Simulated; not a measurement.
# H3NSn: the cost of one run

Program: an electronic-structure code, Gaussian basis. Level of theory: PBE0-D4/def2-TZVP structures, single points in def2-TZVPP, no counterpoise correction. These are calculated values, not measurements.

Levels: SPW92, PBE-D4, BLYP-D4, r2SCAN-D4, B97M-V, PBE0-D4, B3LYP-D4, r2SCAN0-D4, BHLYP-D4, CAM-B3LYP-D4, wB97X-V, wB97M-V, B2PLYP, PBE-QIDH, RPA on PBE, Hartree-Fock, MP2, CCSD, CCSD(T).

Correlated methods freeze the cores. Filled d shells of the heavier atoms are correlated. Core potentials replace the inner electrons past krypton, and spin-orbit coupling is left out. B3LYP uses VWN-RPA correlation. B2PLYP carries no dispersion term here.

50 further runs of the same task are left out: 50 set aside as unsound or not needed. Runs told in other sessions of the task aren't counted.

**1. The starting structure**

The complex: 11 atoms, charge 0, spin multiplicity 1.

Atoms are counted from 1 here; the program's logs count them from 0.

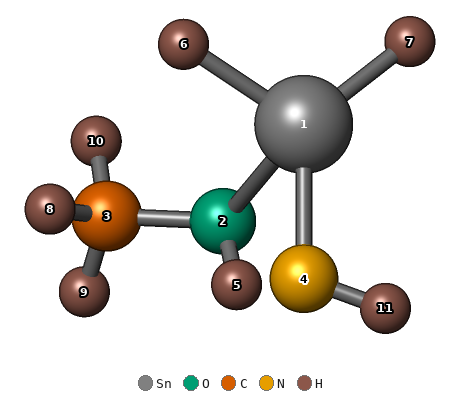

Start geometry, drawn with tin grey, oxygen teal, carbon orange, nitrogen amber, hydrogen brown; atoms are numbered from 1 in the order of the file.

Coordinates:

```mol
CH7NOSn
  3D, bonds by distance, orders not assigned

 11 10  0  0  0  0  0  0  0  0999 V2000
   -0.2864   -0.3570    1.6186 Sn  0  0
    0.0361    0.7230   -0.4482 O   0  0
   -0.3874    0.2313   -1.7148 C   0  0
    1.6064   -0.5912    1.3672 N   0  0
    0.9591    0.4234   -0.2327 H   0  0
   -1.3469   -1.5036    0.9206 H   0  0
   -1.1792    0.7542    2.5756 H   0  0
   -0.3127   -0.8587   -1.7663 H   0  0
    0.2158    0.6759   -2.5091 H   0  0
   -1.4264    0.5269   -1.8523 H   0  0
    2.1217   -0.0241    2.0415 H   0  0
  1  2  8  0
  1  4  8  0
  1  6  8  0
  1  7  8  0
  2  3  8  0
  2  5  8  0
  3  8  8  0
  3  9  8  0
  3 10  8  0
  4 11  8  0
M  END
```

Its parts: SnNH3 holds atoms 1, 4, 6, 7, 11; CH4O holds atoms 2, 3, 5, 8, 9, 10. Each part counts its atoms afresh in its own runs.

**2. Relaxing SnNH3 alone**

Contents of relax-a/in.yaml:

```yaml
crystal:
  periodic: [false, false, false]
  atoms:
    - {symbol: Sn, position_ang: [-0.286446, -0.357009, 1.618583]}
    - {symbol: N, position_ang: [1.606450, -0.591237, 1.367211]}
    - {symbol: H, position_ang: [-1.346892, -1.503609, 0.920605]}
    - {symbol: H, position_ang: [-1.179178, 0.754212, 2.575583]}
    - {symbol: H, position_ang: [2.121748, -0.024084, 2.041501]}
basis:
  gaussian: {orbitals: def2-TZVP}
hamiltonian: {xc: pbe0, dispersion: d4}
relax: {f_tol: 0.005, max_steps: 200}
```

The run is started by

```sh
$ dft run in.yaml --threads 8 --pin off --events-out ev --progress --plain --max-ram 19148MiB
```

**Question.** How long does this run take on 8 threads of Intel Xeon Platinum 8488C, shared host?

About 2.8 s.
